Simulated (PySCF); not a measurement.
# Atomic calculation, with input and output: Al

System: Al, configuration 1s2 2s2 2p6 3s2 3p1, multiplicity 2.
Method: unrestricted r2SCANh, aug-cc-pVQZ-DK, spin-free X2C-1e, Gaussian nucleus (PySCF).

The input:
```python
from pyscf import gto, scf, dft, mp, cc
import basis_set_exchange as bse
mol = gto.M(atom="Al 0 0 0", charge=0, spin=1, symmetry="D2h",
            basis=gto.basis.parse(bse.get_basis("aug-cc-pVQZ-DK", elements=["Al"], fmt="nwchem")),
            nucmod="G")
mf = dft.UKS(mol, xc="HYB_MGGA_XC_R2SCANH").sfx2c1e()
mf.irrep_nelec = {'Ag': (3, 3), 'B1u': (1, 1), 'B2u': (2, 1), 'B3u': (1, 1)}
mf.kernel()
```

The script is an equivalent of what the driver set up; the driver started from orbitals of its own, so the log can be shorter than this script's would be, and it computed the properties (radii, ⟨L²⟩, response) afterwards. It held the occupations shell by shell, which the script's counts by irreducible representation don't always enforce.

Hardware: 1 CPU thread, shared host.

The program's output (extracts):
```
damping factor = 0
level_shift factor = 0
DIIS = <class 'pyscf.scf.diis.CDIIS'>
diis_start_cycle = 1
diis_space = 10
diis_damp = 0
SCF conv_tol = 1e-09
SCF conv_tol_grad = None
number electrons alpha = 7  beta = 6
XC functionals = HYB_MGGA_XC_R2SCANH
    M. Bursch, H. Neugebauer, S. Ehlert, and S. Grimme.,  J. Chem. Phys. 156, 134105 (2022)
cycle= 1 E= -242.773816434862  delta_E= -0.00454  |g|= 0.0163  |ddm|= 5.51
cycle= 2 E= -242.774058694552  delta_E= -0.000242  |g|= 0.00473  |ddm|= 0.361
cycle= 3 E= -242.774081905751  delta_E= -2.32e-05  |g|= 0.00141  |ddm|= 0.0377
cycle= 4 E= -242.774085946847  delta_E= -4.04e-06  |g|= 0.000137  |ddm|= 0.0198
cycle= 5 E= -242.774085976275  delta_E= -2.94e-08  |g|= 2.45e-05  |ddm|= 0.00187
cycle= 6 E= -242.774085978006  delta_E= -1.73e-09  |g|= 2.92e-06  |ddm|= 0.000489
cycle= 7 E= -242.774085978036  delta_E= -3.02e-11  |g|= 4.34e-07  |ddm|= 3.7e-05
converged SCF energy = -242.774085978036  <S^2> = 0.76277749  2S+1 = 2.0127369
```

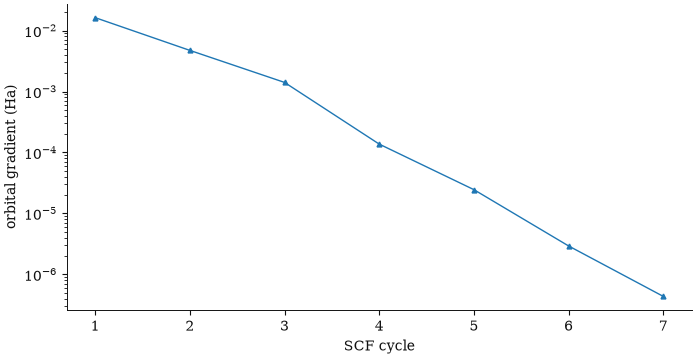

**Figure 1.** Convergence: orbital gradient against the SCF cycle. The residual falls at every step. It goes from 0.016 to 4.3×10⁻⁷ in 7 steps.

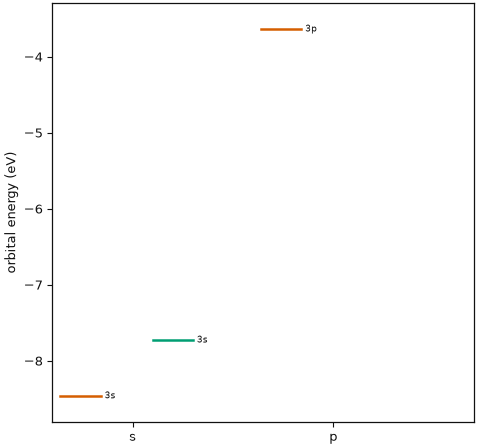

**Figure 2.** Orbital energies of the mean field, from the top down to −8.46 eV, by angular momentum, α spin at the left of each column and β at the right; ×n counts the orbitals under one label. The highest filled orbital is 3p α at −3.64 eV, the lowest empty one p α at −2.24 eV.

Key numbers:

```tsv
quantity	value
outcome	converged
total energy	−242.774086 hartree
⟨S²⟩	0.763
⟨L²⟩	2.04
SCF iterations	7
CPU time	1.2 s (integrals apart)
```
